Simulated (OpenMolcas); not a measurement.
**BSiH3ClO: excited-state calculation (part 3 of 3)**

BSiH3ClO, multiplicity 2, SMILES [SiH3]O[B]Cl; CASPT2/ANO-S-VDZ (OpenMolcas 26.06). The run did not end well. The geometry comes from this level: PBE0-D4/def2-TZVP. The settings of this run were made unusual or wrong on purpose.

Geometry of the input (Å):
```
Si -0.5730  0.7754  0.3748
O  0.0449  -0.6484  -0.2336
B  1.2562  -1.0421  -0.5966
Cl 1.6050  -2.6368  -1.2191
H  -1.2013  0.4568  1.6761
H  0.5156  1.7666  0.5412
H  -1.5863  1.2604  -0.5884
```

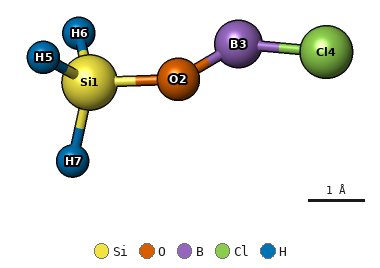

**Figure 1.** The structure as given in the input (ball-and-stick view, seen at a tilt; atoms are numbered from 1 in the order of the input).

Output, continued
```
      Mulliken spin population analysis for root number:  5
      ---------------------------------------------------

++    Molecular charges:
      ------------------

      Mulliken spin population per centre
      ---------------------------

                SI1     O2      B3      CL4     H5      H6      H7
      Total    0.0011  0.0204  0.0386  0.9376  0.0005  0.0013  0.0006

      Total electronic spin=    1.000000
--

      LoProp population analysis for root number:  5
      -----------------------------------------------

++    LoProp analysis:
      ----------------

++    Static properties:
      ------------------

      LoProp Charges per center

                   SI1      O2       B3       CL4      H5       H6       H7
      Nuclear     14.0000   8.0000   5.0000  17.0000   1.0000   1.0000   1.0000
      Electronic -13.1948  -8.7045  -5.4035 -16.3916  -1.1013  -1.1027  -1.1016

      Total        0.8052  -0.7045  -0.4035   0.6084  -0.1013  -0.1027  -0.1016
--

      Natural Bond Order analysis for root number:  5

++    Natural Bond Order analysis
      ---------------------------
      Based on LoProp computed density
      -------------------------------------------------------------------------------------
      Atom A       Atom B       Bond Order
      -------------------------------------------------------------------------------------
      NBO located      0.993 non-bonded electrons on atom SI1
      NBO located      1.000 non-bonded electrons on atom SI1
      NBO located      0.997 non-bonded electrons on atom SI1
      NBO located      0.998 non-bonded electrons on atom SI1
      NBO located      0.998 non-bonded electrons on atom SI1
      NBO located      1.000 non-bonded electrons on atom O2
      NBO located      0.961 non-bonded electrons on atom O2
      NBO located      0.992 non-bonded electrons on atom B3
      NBO located      1.010 non-bonded electrons on atom CL4
      NBO located      0.998 non-bonded electrons on atom CL4
      NBO located      1.000 non-bonded electrons on atom CL4
      NBO located      1.000 non-bonded electrons on atom CL4
      NBO located      1.000 non-bonded electrons on atom CL4
      NBO located      1.000 non-bonded electrons on atom CL4
      The remaining   10.156 electrons are to be considered as diffuse
--

--

      Average orbitals are written to the RASORB file
      Natural orbitals for root   1 are written to the RASORB.1 file
      Natural orbitals for root   2 are written to the RASORB.2 file
      Natural orbitals for root   3 are written to the RASORB.3 file
      Natural orbitals for root   4 are written to the RASORB.4 file
      Natural orbitals for root   5 are written to the RASORB.5 file
      Spin density orbitals for root   1 are written to the SPDORB.1 file
      Spin density orbitals for root   2 are written to the SPDORB.2 file
      Spin density orbitals for root   3 are written to the SPDORB.3 file
      Spin density orbitals for root   4 are written to the SPDORB.4 file
      Spin density orbitals for root   5 are written to the SPDORB.5 file

--- Stop Module: rasscf /rc=_RC_ALL_IS_WELL_ ---
           step16.LoProp.molden step16.RasOrb step16.RasOrb.1 step16.RasOrb.2 step16.RasOrb.3 step16.RasOrb.4 step16.RasOrb.5 step16.rasscf.h5 step16.SpdOrb.1 step16.SpdOrb.2
           step16.SpdOrb.3 step16.SpdOrb.4 step16.SpdOrb.5 xmldump
--- Module rasscf spent 3 seconds ---

--- Start Module: caspt2 ---

                                              &CASPT2

                       available to each process: 1.9 GB of memory, 1 thread

++    Wave function specifications:
      -----------------------------

      Number of closed shell electrons          26
      Number of electrons in active shells       3
      Max number of holes in RAS1 space          0
      Max number of electrons in RAS3 space      0
      Number of inactive orbitals               13
      Number of active orbitals                  3
      Number of secondary orbitals              25
      Spin quantum number                      0.5
      State symmetry                             1
      Number of CSFs                             8
      Number of CASSCF root(s) available         5
      CASPT2 state passed to geometry opt.       5
      A file JOBMIX will be created
      This is a MULTI-STATE CASSCF reference
      Number of CI roots used                    5
      These are:                                 1   2   3   4   5
      Off-diagonal elements of Heff are computed
--

++    Orbital specifications:
      -----------------------

      Symmetry species                           1
                                                 a
      Frozen orbitals                            9
      Inactive orbitals                         13
      Active orbitals                            3
      Secondary orbitals                        25
      Deleted orbitals                           0
      Number of basis functions                 50
--

++    CASPT2 specifications:
      ----------------------

      Type of calculation                        MS-CASPT2
      Fock operator                              state-specific
      IPEA shift                                 0.25
      Real shift                                -0.50
      Imaginary shift                            0.00
      The input orbitals will be transformed to quasi-canonical
--

--------------------------------------------------------------------------------
 Estimated memory requirements:
  POLY3 :                   250248
  RHS:                      282937
  SIGMA :                   309150
  PRPCTL:                        0
 Available workspace:    232489347

++ CASPT2 computation for group   1

********************************************************************************
 Multi-State initialization phase begins for group   1
--------------------------------------------------------------------------------
********************************************************************************
 Compute H0 matrices for state    1
--------------------------------------------------------------------------------
--------------------------------------------------------------------------------
 H0 matrices have been computed.

********************************************************************************
  CASPT2 EQUATION SOLUTION
--------------------------------------------------------------------------------

  Total nr of CASPT2 parameters:
   Before reduction:      100531
   After  reduction:       97624

 Variance of |WF0>:       0.7206716401

 The contributions to the second order correlation energy in atomic units.
-----------------------------------------------------------------------------------------------------------------------------
  IT.      VJTU        VJTI        ATVX        AIVX        VJAI        BVAT        BJAT        BJAI        TOTAL       RNORM
-----------------------------------------------------------------------------------------------------------------------------
   1    -0.022318   -0.006739   -0.019494   -0.038163   -0.041092   -0.004910   -0.032163   -0.219462   -0.384341    0.082233
   2    -0.010649   -0.010999   -0.003187   -0.055396   -0.059968   -0.007750   -0.044096   -0.233101   -0.425146    4.117332
   3    -0.021941   -0.006718   -0.019257   -0.038068   -0.040977   -0.004892   -0.032045   -0.219318   -0.383214    0.073606
   4    -0.027052   -0.006497   -0.022732   -0.037305   -0.040034   -0.004798   -0.031594   -0.218813   -0.388826    0.069470
   5    -0.022852   -0.005812   -0.022176   -0.035522   -0.037800   -0.004750   -0.031271   -0.219041   -0.379224    0.062646
   6    -0.049730   -0.004085   -0.044700   -0.031028   -0.030428   -0.003908   -0.027398   -0.216453   -0.407729    0.081888
   7    -0.065642   -0.003147   -0.057866   -0.031319   -0.026905   -0.003756   -0.026499   -0.217225   -0.432359    0.041547
   8    -0.056297   -0.003703   -0.044759   -0.031330   -0.029171   -0.003904   -0.027360   -0.217190   -0.413714    0.074033
   9    -0.061367   -0.003421   -0.050990   -0.032050   -0.028142   -0.003933   -0.027453   -0.217694   -0.425050    0.022756
  10    -0.061241   -0.003492   -0.043527   -0.031973   -0.028557   -0.003975   -0.027757   -0.217919   -0.418442    0.025236
  11    -0.061955   -0.003354   -0.047733   -0.032221   -0.028024   -0.004029   -0.028082   -0.217934   -0.423333    0.014058
  12    -0.066543   -0.003012   -0.042395   -0.032088   -0.027043   -0.004176   -0.028985   -0.218724   -0.422966    0.015241
  13    -0.067685   -0.002895   -0.041037   -0.031225   -0.026538   -0.004161   -0.028876   -0.218462   -0.420879    0.004287
  14    -0.068130   -0.002896   -0.041358   -0.031173   -0.026460   -0.004149   -0.028760   -0.218288   -0.421216    0.005533
  15    -0.068523   -0.002869   -0.041714   -0.031131   -0.026338   -0.004147   -0.028648   -0.218203   -0.421572    0.011638
  16    -0.068369   -0.002906   -0.041669   -0.031148   -0.026426   -0.004143   -0.028680   -0.218160   -0.421501    0.012768
  17    -0.068515   -0.002870   -0.041707   -0.031132   -0.026340   -0.004147   -0.028650   -0.218204   -0.421564    0.009683
  18    -0.068072   -0.002874   -0.041207   -0.031184   -0.026438   -0.004155   -0.028787   -0.218379   -0.421097    0.001199
  19    -0.068332   -0.002870   -0.041420   -0.031411   -0.026426   -0.004159   -0.028842   -0.218381   -0.421842    0.007768
  20    -0.068701   -0.002868   -0.041653   -0.031756   -0.026430   -0.004165   -0.028942   -0.218393   -0.422908    0.021614

  NOT CONVERGED AFTER MAX ITERATIONS.
-----------------------------------------------------------------------------------------------------------------------------

  FINAL CASPT2 RESULT:

      Reference energy:        -849.6479057206
      E2 (Non-variational):      -0.4229076753
      Shift correction:           1.7135617205
      E2 (Variational):           1.2906540452
      Total energy:            -848.3572516754
      Residual norm:              0.0216141329
      Reference weight:           0.22606

      Contributions to the CASPT2 correlation energy
      Active & Virtual Only:         -0.0458175537
      One Inactive Excited:          -0.1293991795
      Two Inactive Excited:          -0.2476909421

++ Denominators, etc.
--------------------------------------------------------------------------------------------------------------
 Report on small energy denominators, large coefficients, and large energy contributions.
CASE  SYMM ACTIVE-MIX  NON-ACTIVE INDICES          DENOMINATOR     RHS VALUE       COEFFICIENT     CONTRIBUTION
VJTU     1  Mu1.0001  In1.016                       0.62407397      0.00540385     -0.05995370     -0.00032398
VJTU     1  Mu1.0001  In1.017                       0.46163772      0.01818864      0.09242305      0.00168105
VJTU     1  Mu1.0005  In1.017                       1.01506616      0.01883867     -0.03593305     -0.00067693
VJTU     1  Mu1.0002  In1.018                       0.82025344      0.01523697     -0.05967533     -0.00090927
VJTU     1  Mu1.0003  In1.018                       0.91180314     -0.01252915      0.02999505     -0.00037581
VJTU     1  Mu1.0001  In1.019                       0.56412603     -0.00615519      0.23020100     -0.00141693
VJTU     1  Mu1.0002  In1.020                       0.59272561     -0.05011562      1.26021857     -0.06315663
VJTU     1  Mu1.0004  In1.020                       0.89387261     -0.01475915      0.04082578     -0.00060255
VJTU     1  Mu1.0001  In1.021                       0.42905973      0.00153710     -0.04307840     -0.00006622
VJTU     1  Mu1.0002  In1.022                       0.67188803      0.01473347     -0.10066269     -0.00148311
VJTIP    1  Mu1.0002  In1.018 In1.018               1.60974857      0.04476480     -0.03870697     -0.00173271
VJTIP    1  Mu1.0001  In1.020 In1.017               1.00976003     -0.01336990     -0.02566107      0.00034309
VJTIP    1  Mu1.0002  In1.020 In1.020               1.15469290      0.01963193      0.06876247      0.00134994
VJTIM    1  Mu1.0001  In1.019 In1.018               1.32947026     -0.01942532      0.02687634     -0.00052208
VJTIM    1  Mu1.0001  In1.020 In1.017               0.99945411     -0.01773775     -0.04584063      0.00081311
ATVX     1  Mu1.0001  Se1.026                       0.33757923      0.01484399      0.02553933      0.00037911
ATVX     1  Mu1.0002  Se1.026                       0.57238364     -0.00963654      0.18330367     -0.00176641
ATVX     1  Mu1.0001  Se1.027                       0.36834449      0.00726698      0.04151523      0.00030169
ATVX     1  Mu1.0002  Se1.027                       0.60314889      0.00746176     -0.07982009     -0.00059560
ATVX     1  Mu1.0002  Se1.028                       0.60801188     -0.00338091      0.03264429     -0.00011037
ATVX     1  Mu1.0002  Se1.030                       0.64798524     -0.00967604      0.06680213     -0.00064638
ATVX     1  Mu1.0001  Se1.031                       0.43111555     -0.03001766     -0.25129737      0.00754336
ATVX     1  Mu1.0003  Se1.031                       0.92236019      0.01090057     -0.02611055     -0.00028462
ATVX     1  Mu1.0002  Se1.034                       0.73522638      0.00877159     -0.03536198     -0.00031018
ATVX     1  Mu1.0001  Se1.035                       0.55978148      0.02942467     -0.95960059     -0.02823593
ATVX     1  Mu1.0002  Se1.035                       0.79458588     -0.01846690      0.05694180     -0.00105154
ATVX     1  Mu1.0003  Se1.035                       1.05102611     -0.01426203      0.02799136     -0.00039921
ATVX     1  Mu1.0001  Se1.036                       0.60257255     -0.01075772      0.07470187     -0.00080362
ATVX     1  Mu1.0001  Se1.037                       0.68127552     -0.03372169      0.21428740     -0.00722613
ATVX     1  Mu1.0002  Se1.037                       0.91607993      0.01442941     -0.02908891     -0.00041974
ATVX     1  Mu1.0001  Se1.038                       0.79738016      0.01533178     -0.05641711     -0.00086497
ATVX     1  Mu1.0002  Se1.038                       1.03218457     -0.02159167      0.03404111     -0.00073500
ATVX     1  Mu1.0001  Se1.039                       0.86953623     -0.01891909      0.05314025     -0.00100536
ATVX     1  Mu1.0002  Se1.041                       1.17681247     -0.03351405      0.04015058     -0.00134561
ATVX     1  Mu1.0001  Se1.042                       0.92273743      0.01218613     -0.03185297     -0.00038816
ATVX     1  Mu1.0002  Se1.042                       1.15754183      0.02112840     -0.02790995     -0.00058969
ATVX     1  Mu1.0001  Se1.044                       0.96507303     -0.01817706      0.03918099     -0.00071220
AIVX     1  Mu1.0001  In1.017 Se1.026               0.69103062     -0.00734592      0.05137317     -0.00037738
AIVX     1  Mu1.0002  In1.017 Se1.026               0.83201943     -0.00940171      0.03680917     -0.00034607
AIVX     1  Mu1.0004  In1.020 Se1.026               0.86879515      0.00123061     -0.03021075     -0.00003718
AIVX     1  Mu1.0001  In1.017 Se1.028               0.72665886      0.00911215     -0.05193216     -0.00047321
AIVX     1  Mu1.0001  In1.020 Se1.028               0.60795667     -0.00040396     -0.04233894      0.00001710
AIVX     1  Mu1.0004  In1.020 Se1.028               0.90442339      0.00027555      0.02747056      0.00000757
AIVX     1  Mu1.0001  In1.020 Se1.029               0.60925061      0.00437201      0.48829970      0.00213485
AIVX     1  Mu1.0001  In1.017 Se1.030               0.76663222      0.00540016     -0.03045853     -0.00016448
AIVX     1  Mu1.0001  In1.017 Se1.031               0.78456694      0.01137803     -0.06305330     -0.00071742
AIVX     1  Mu1.0002  In1.017 Se1.031               0.92555575      0.01134320     -0.05340745     -0.00060581
AIVX     1  Mu1.0001  In1.020 Se1.032               0.69954118     -0.00686021      0.25999558     -0.00178363
AIVX     1  Mu1.0001  In1.020 Se1.033               0.72696823      0.00295797      0.07916011      0.00023415
AIVX     1  Mu1.0001  In1.022 Se1.033               0.80613065      0.00977744     -0.03770881     -0.00036870
AIVX     1  Mu1.0001  In1.014 Se1.035               1.44418208     -0.03261999      0.04172193     -0.00136097
AIVX     1  Mu1.0001  In1.017 Se1.035               0.91323287      0.03823774     -0.17373092     -0.00664308
AIVX     1  Mu1.0002  In1.017 Se1.035               1.05422167     -0.01368645     -0.05442705      0.00074491
AIVX     1  Mu1.0003  In1.017 Se1.035               1.20223752     -0.02282384      0.03240526     -0.00073961
AIVX     1  Mu1.0004  In1.020 Se1.035               1.09099739      0.00517464      0.08700570      0.00045022
AIVX     1  Mu1.0005  In1.020 Se1.035               1.18596918      0.00153397      0.04944602      0.00007585
AIVX     1  Mu1.0007  In1.020 Se1.035               1.27443858     -0.01180005     -0.02751635      0.00032469
AIVX     1  Mu1.0001  In1.017 Se1.036               0.95602394      0.03556616     -0.07415359     -0.00263736
AIVX     1  Mu1.0001  In1.017 Se1.037               1.03472691     -0.03264403      0.07590117     -0.00247772
AIVX     1  Mu1.0004  In1.020 Se1.037               1.21249144     -0.00540378     -0.02610055      0.00014104
AIVX     1  Mu1.0001  In1.017 Se1.038               1.15083155      0.02449231     -0.03746025     -0.00091749
AIVX     1  Mu1.0001  In1.017 Se1.039               1.22298761     -0.04269552      0.05723982     -0.00244388
AIVX     1  Mu1.0001  In1.017 Se1.042               1.27618882      0.01952013     -0.02684451     -0.00052401
VJAIP    1  Mu1.0002  Se1.043 In1.018 In1.018       2.12828809      0.05772167     -0.03565473     -0.00205805
VJAIP    1  Mu1.0002  Se1.035 In1.020 In1.017       1.38039745     -0.01257327     -0.03240525      0.00040744
VJAIP    1  Mu1.0002  Se1.036 In1.020 In1.017       1.42318853     -0.00837921     -0.02759093      0.00023119
VJAIP    1  Mu1.0002  Se1.029 In1.020 In1.020       1.07641519     -0.00298729      0.02933918     -0.00008764
VJAIP    1  Mu1.0002  Se1.032 In1.020 In1.020       1.16670577      0.00249403      0.02727083      0.00006801
VJAIP    1  Mu1.0002  Se1.040 In1.020 In1.020       1.60607827      0.02717562      0.03666674      0.00099644
VJAIM    1  Mu1.0002  Se1.037 In1.019 In1.018       1.83190765      0.03641708     -0.02720331     -0.00099067
VJAIM    1  Mu1.0002  Se1.035 In1.020 In1.014       1.91134666     -0.01246392     -0.02984833      0.00037203
VJAIM    1  Mu1.0001  Se1.029 In1.020 In1.017       1.02489920     -0.00220272      0.03766118     -0.00008296
VJAIM    1  Mu1.0002  Se1.035 In1.020 In1.017       1.38039745      0.02231795      0.05631217      0.00125677
VJAIM    1  Mu1.0002  Se1.036 In1.020 In1.017       1.42318853      0.01918059      0.04317379      0.00082810
VJAIM    1  Mu1.0002  Se1.037 In1.020 In1.017       1.50189150     -0.02031627     -0.03684061      0.00074846
VJAIM    1  Mu1.0002  Se1.038 In1.020 In1.017       1.61799614      0.00988401      0.02807943      0.00027754
VJAIM    1  Mu1.0002  Se1.039 In1.020 In1.017       1.69015220     -0.02099857     -0.04166882      0.00087499
BJATM    1  Mu1.0001  In1.020 Se1.040 Se1.035       1.66680168      0.00536185      0.03200964      0.00017163
BJATM    1  Mu1.0002  In1.020 Se1.041 Se1.040       2.19074862     -0.04654546      0.02660014     -0.00123812
BJAIP    1  Se1.043 In1.018 Se1.043 In1.018         2.74541322      0.09527022     -0.04240994     -0.00404040
BJAIP    1  Se1.040 In1.020 Se1.040 In1.020         2.15604924      0.05969124     -0.03643412     -0.00217480
BJAIP    1  Se1.030 In1.021 Se1.034 In1.021         1.43357148      0.02508392     -0.02690013     -0.00067476
BJAIP    1  Se1.034 In1.021 Se1.034 In1.021         1.52081263      0.03961606     -0.03863439     -0.00153054
BJAIP    1  Se1.033 In1.021 Se1.034 In1.022         1.50564790      0.02597997     -0.02556790     -0.00066425
BJAIP    1  Se1.033 In1.022 Se1.033 In1.022         1.49048317      0.04214883     -0.04223880     -0.00178032
BJAIM    1  Se1.042 In1.015 Se1.042 In1.018         2.90804542     -0.06032604      0.02510412     -0.00151443
--
++ Multi-State CASPT2 section:
********************************************************************************
  MULTI-STATE CASPT2 SECTION
--------------------------------------------------------------------------------

 ###############################################################################
 ###    Location: AixWr                                                      ###
 ###    File: RUNFILE                                                        ###
 ###    Premature abort while writing buffer to disk: Disk full?             ###
 ###############################################################################

--- Stop Module: caspt2 /rc=-6 ---

.########################.
.# Non-zero return code #.
.########################.

    Timing: Wall=6.46 User=5.24 System=1.10
```

What the run reported

- outcome: not converged
- basis functions: 50
- wall time: 6.9 s
- peak memory: 0.38 GiB

Diagnosis

Some settings of this run were drawn to be unusual or wrong (shift set to -0.5 (from default)). The run did not converge. Its last values aren't those of a finished run.

Hardware used: one thread of AMD EPYC 7R43 (Zen 3). The host was shared with other jobs.
